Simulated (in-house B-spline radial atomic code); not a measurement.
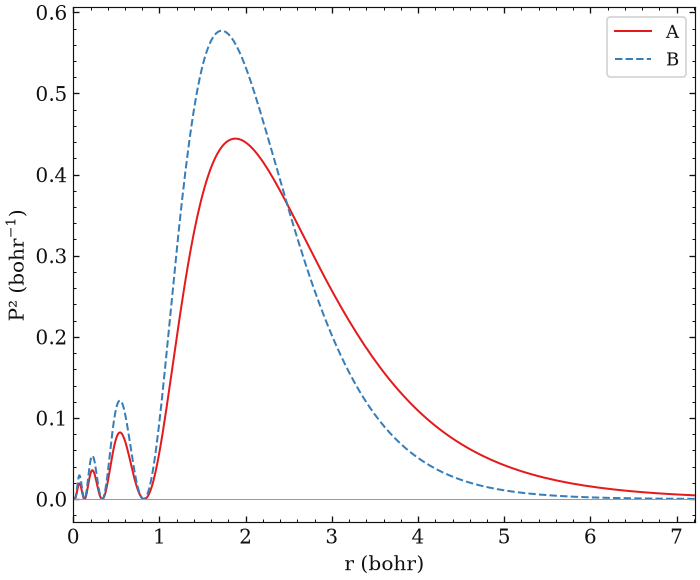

A free Db atom was computed in two configurations: [Rn] 5f13 6d3 7s2 8f1 (high spin); [Rn] 5f14 6d4 7s1 (high spin). Method: scalar-relativistic (spin-free one-electron X2C) PBE0, spin-polarised, spherical density, exact exchange averaged over the configuration, Fermi nucleus, basis-set limit; computed with an in-house B-spline radial code. Radial functions and radii carry no picture-change correction.

The plot shows P² of the 6d up orbital in both runs.

### Assign A and B.

A is [Rn] 5f14 6d4 7s1 (high spin) (⟨r⟩ = 2.58 bohr, eigenvalue −4.05 eV); B is [Rn] 5f13 6d3 7s2 8f1 (high spin) (⟨r⟩ = 2.14 bohr, eigenvalue −13.1 eV). The orbital is smaller where the other electrons screen the nucleus less.

Timing: of two timed runs behind this, the shorter took 0.84 s of wall time and the longer 5 s, on one thread (processor not recorded).
